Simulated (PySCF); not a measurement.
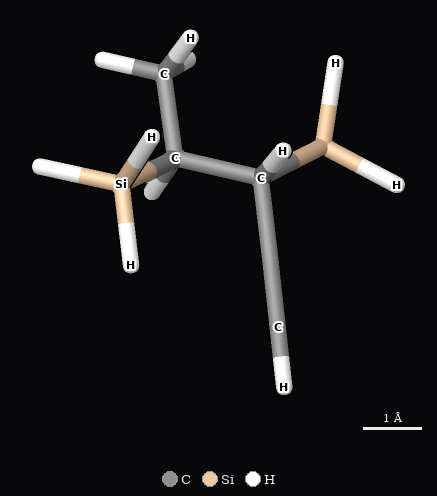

*The structure (stick view, seen at a tilt).*

**Run report: C₅H₁₂Si₂, NMR shielding calculation**

- system: C₅H₁₂Si₂
- method: GIAO mPW1PW91/6-31++G** NMR shielding, non-relativistic, IEF-PCM benzene (PySCF 2.14.0)

The geometry comes from this level: GFN2-xTB. It belongs to a series of runs on one base structure; here: solvent benzene; mPW1PW91/6-31++G**; grid level 4. Figures and captions count atoms from 1; the log counts them from 0 in places.

Input file:
```
{"job": {"kind": "nmr", "xc": "mPW1PW91", "basis": "6-31++G**", "solvent": "benzene", "pop": true, "grid": 4}, "charge": 0, "multiplicity": 1}
C      0.436189     2.795750    -0.968550
C      0.518473     1.623365    -0.736462
C      0.631868     0.225221    -0.392287
Si     2.275531     0.010353     0.581682
C     -0.631504    -0.238194     0.355290
C     -0.470704    -1.656615     0.893907
Si    -2.169528    -0.127689    -0.776922
H      0.352921     3.815828    -1.197604
H      0.715832    -0.344366    -1.326811
H      2.091515     0.499783     1.948928
H      2.670386    -1.400577     0.592832
H      3.310346     0.789117    -0.097730
H     -0.771716     0.433305     1.210450
H     -0.231352    -2.347315     0.087102
H      0.326256    -1.710691     1.635549
H     -1.392085    -1.994245     1.365750
H     -2.349145     1.230632    -1.279726
H     -1.977336    -1.055475    -1.896594
H     -3.345750    -0.538939    -0.006264
```

The first line tells a small driver script what to run in PySCF; the rest is the geometry in Å.

Launch command:
```bash
OMP_NUM_THREADS=1 python <driver script> task.json out
```

What the program printed:
```
coarse grid: 16120 points
cycle   1  E = -776.6345483078  dE =  4.858e-01  |g| = 4.017e-01  |ddm| = 2.566e+01
cycle   2  E = -776.6369231677  dE = -2.375e-03  |g| = 3.874e-01  |ddm| = 4.515e+00
cycle   3  E = -776.6794332960  dE = -4.251e-02  |g| = 4.960e-02  |ddm| = 3.034e+00
cycle   4  E = -776.6799399441  dE = -5.066e-04  |g| = 2.453e-02  |ddm| = 3.304e-01
cycle   5  E = -776.6800991828  dE = -1.592e-04  |g| = 4.406e-03  |ddm| = 1.108e-01
cycle   6  E = -776.6801011038  dE = -1.921e-06  |g| = 3.591e-03  |ddm| = 2.088e-02
cycle   7  E = -776.6801043918  dE = -3.288e-06  |g| = 2.762e-04  |ddm| = 9.179e-03
final grid: 389376 points
cycle   8  E = -776.6032949374  dE = -3.290e-05  |g| = 5.331e-03  |ddm| = 2.954e-01
cycle   9  E = -776.6032901299  dE =  4.807e-06  |g| = 6.861e-03  |ddm| = 5.468e-02
cycle  10  E = -776.6033026753  dE = -1.255e-05  |g| = 1.302e-03  |ddm| = 3.606e-02
cycle  11  E = -776.6033030988  dE = -4.235e-07  |g| = 2.825e-04  |ddm| = 3.012e-03
cycle  12  E = -776.6033031160  dE = -1.721e-08  |g| = 1.112e-04  |ddm| = 1.332e-03
cycle  13  E = -776.6033031193  dE = -3.233e-09  |g| = 1.505e-05  |ddm| = 5.600e-04
cycle  14  E = -776.6033031193  dE = -5.684e-11  |g| = 4.246e-06  |ddm| = 1.131e-04
```

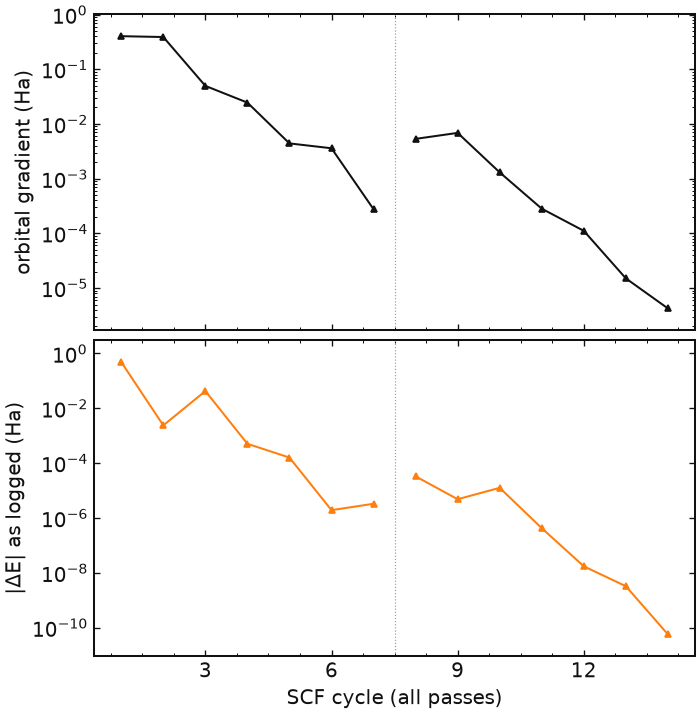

*Convergence of the self-consistent field: orbital gradient and size of the energy change against the SCF cycle. The dotted line marks the change from a coarse to the final integration grid.*

The first 7 cycles use a coarse grid, the final grid takes over at cycle 8, and the field converges after 14 cycles in all.

```
converged SCF energy = -776.6033031193

GIAO shielding tensors (ppm)
atom      isotropic    diamagn.    paramagn.     s11        s22        s33       span
  0 C      129.562     275.769    -146.208     71.509     74.004    243.173    171.664
  1 C      113.046     254.613    -141.566     17.625     28.356    293.159    275.534
  2 C      178.199     271.028     -92.829    163.286    177.553    193.756     30.470
  3 Si     449.282     872.566    -423.285    411.449    442.829    493.567     82.118
  4 C      173.561     257.562     -84.001    158.838    175.402    186.444     27.605
  5 C      179.020     248.230     -69.210    168.604    173.796    194.660     26.056
  6 Si     449.564     875.793    -426.229    416.766    429.007    502.918     86.152
  7 H       29.920      32.050      -2.130     24.602     24.979     40.180     15.579
  8 H       29.781      36.725      -6.945     27.129     28.059     34.154      7.025
  9 H       27.935      28.549      -0.614     24.965     26.305     32.535      7.570
 10 H       27.550      27.737      -0.187     23.476     26.397     32.778      9.302
 11 H       27.930      27.205       0.725     24.453     26.201     33.135      8.681
 12 H       30.272      35.154      -4.881     27.272     28.875     34.671      7.398
 13 H       30.998      31.431      -0.433     27.930     28.430     36.634      8.704
 14 H       30.411      31.390      -0.979     24.990     29.987     36.255     11.264
 15 H       30.508      31.381      -0.873     25.172     28.685     37.667     12.495
 16 H       27.360      28.418      -1.058     22.797     27.406     31.876      9.078
 17 H       28.337      29.077      -0.740     25.532     26.440     33.038      7.506
 18 H       28.117      28.741      -0.624     24.696     25.817     33.838      9.142
```

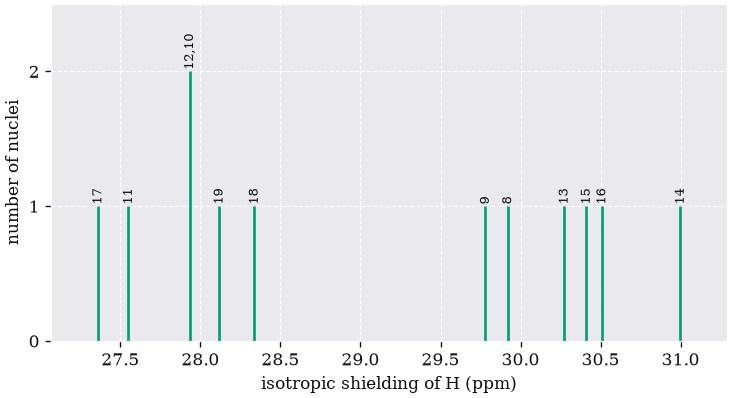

*Isotropic shieldings of the hydrogen nuclei in this fixed geometry, labelled by atom number; shielding grows to the right, so chemical shift grows to the left.*

The least shielded is H17 (27.4 ppm), the most shielded H14 (31.0 ppm).

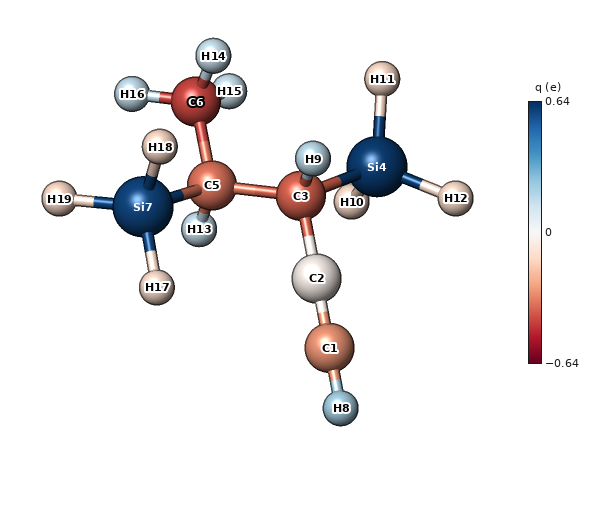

*IAO charges, as the colour of each atom (ball-and-stick view, seen at a tilt; atoms are numbered from 1 in the order of the input).*

By element: C −0.43 to −0.03, Si +0.59 to +0.61 and H −0.12 to +0.21 e.

Summary:

| quantity | value |
| --- | --- |
| outcome | converged |
| total energy | −776.603303 hartree |
| HOMO | −7.24 eV |
| LUMO | −0.09 eV |
| dipole moment | 0.88 D |
| isotropic shielding, C | 113.0 to 179.0 ppm |
| isotropic shielding, Si | 449.3 to 449.6 ppm |
| isotropic shielding, H | 27.4 to 31.0 ppm |
| hardware | 1 CPU thread, shared host |
| wall time | 91 s |
| peak memory | 1.1 GiB |

Notes:

Settings noted for this run: solvent benzene; mPW1PW91/6-31++G**; grid level 4.

Hardware used: one thread of Intel Xeon Platinum 8488C. The machine was shared with other jobs.
